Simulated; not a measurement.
## A ladder of methods for [H2PO2]− (SMILES O=[PH2][O-])

[H2PO2]−: 5 atoms, total charge -1, spin state singlet. SMILES: `O=[PH2][O-]`. Geometry: relaxed at GFN2-xTB.

```xyz
5

O    -0.5697    0.4181    1.3449
P     0.0240   -0.0294    0.0671
O     1.0871   -1.0561    0.1054
H    -0.9935   -0.4178   -0.8312
H     0.4521    1.0853   -0.6862
```

Each level gives the vertical detachment energy (to the doublet neutral) (eV). The values are calculated.

```tsv
level	kind	program	value (eV)	less FCI/STO-3G	CPU time (all runs)
SVWN5/STO-3G	LDA	unnamed code	-2.76	+1.16	3.6 s
PBE/STO-3G	GGA	unnamed code	-2.80	+1.12	6.2 s
BHLYP/STO-3G	global hybrid	unnamed code	-2.64	+1.28	4.6 s
wB97X/STO-3G	range-separated hybrid	unnamed code	-2.51	+1.41	19 s
B2PLYP/STO-3G	double hybrid	unnamed code	-2.98	+0.94	6.7 s
RPA@PBE/STO-3G	RPA	unnamed code	-4.76	-0.84	9.6 s
CCSD/STO-3G	coupled cluster or CI	unnamed code	-3.86	+0.06	1.2 s
CCSDT/STO-3G	coupled cluster or CI	unnamed code	-3.92	0.00	3.3 s
FCI/STO-3G	exact in the basis	unnamed code	-3.92	0.00	41 s
```

FCI/STO-3G is exact within its basis and frozen core, so for wave-function methods in that basis the difference is their error; functionals converge differently with the basis, so for them it is only a difference. Sets without diffuse functions describe the anion poorly. The values span -4.76 to -2.51 eV. All rows use very small basis sets, so none should be taken for the real molecule's value. Times are those of the runs behind each value, whatever else they computed, on shared processors: orders of magnitude only.

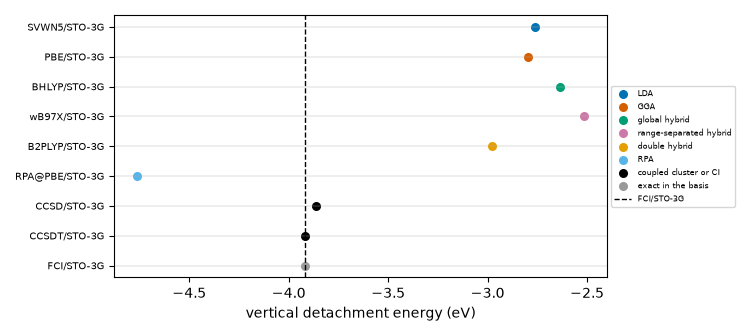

The values of the table, level by level.

Hardware used for the timed runs behind this: one thread of Arm Neoverse V1. The hosts were shared, and the program was a development build.
